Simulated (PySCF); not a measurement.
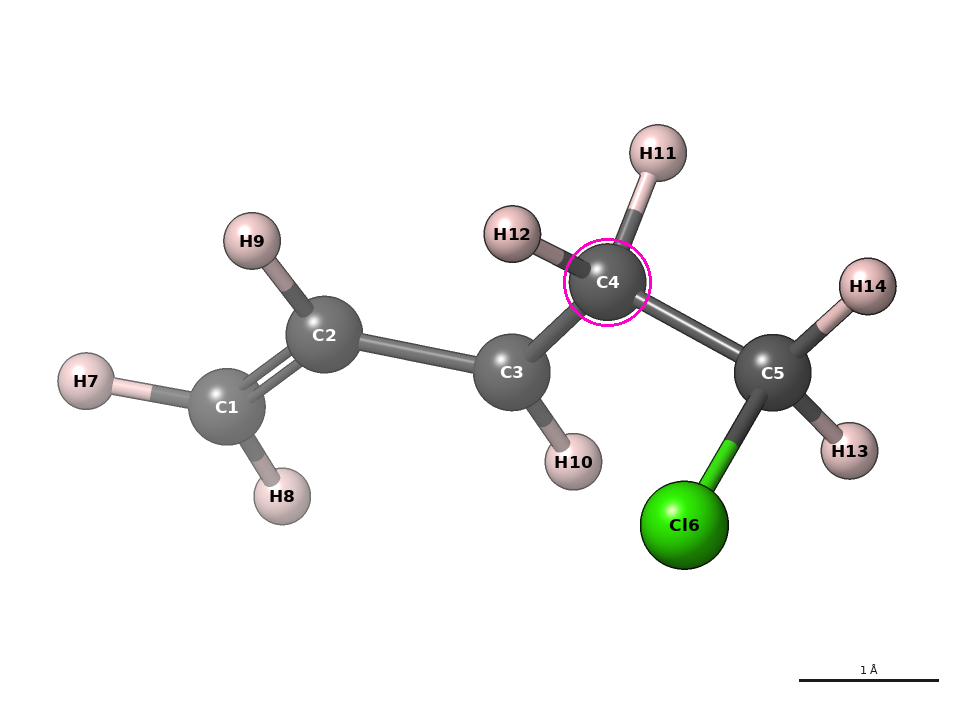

Orthographic view. Depth is shown by fading: the farther an atom, the more it takes the colour of the background. Charge +1, singlet. Geometry: a frame of a GFN2-xTB molecular-dynamics simulation, not a minimum.

Name the neighbours of the circled atom.

The circled atom is C4; it is bonded to C3, C5, H11, H12.

Which two atoms are farthest apart in space?

H7 and H14, 6.75 Å.

Which atom is nearest the viewer?

Cl6, 2.5 Å in front of the mean position.

Of C3 and H10, which is nearer the viewer?

C3; the bond to H10 points away from the viewer, so it looks shorter than its 1.08 Å.

Time and hardware: the PBE0/pcSseg-1 NMR shielding run behind this (14 atoms in its input) took 19 s on one thread of Arm Neoverse V1, with a peak memory of 0.7 GiB. The host was shared with other jobs, which can slow a run.
